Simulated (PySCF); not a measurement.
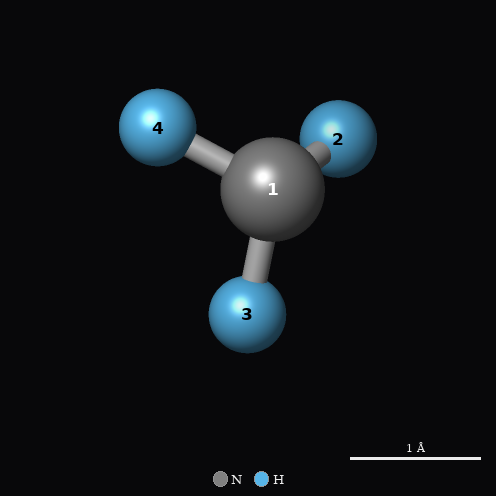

The view is orthographic, and the bar gives the scale. The computed structure is the end point of a PBE0-D4/def2-TZVP optimisation. No frequency run is at hand to confirm it as a minimum.

Give an XYZ file in the frame of the picture: x to the right, y up, z towards the viewer, origin at the mean of the atomic positions.

```xyz
4
NH3
N    0.14   0.02   0.24
H    0.65   0.42  -0.54
H   -0.05  -0.94   0.01
H   -0.75   0.50   0.29
```

Time and hardware: the PBE0-D4/def2-TZVP relaxation behind this (4 atoms in its input) took 2.9 s of wall time on 4 threads of Arm Neoverse V1. The host was shared with other jobs.
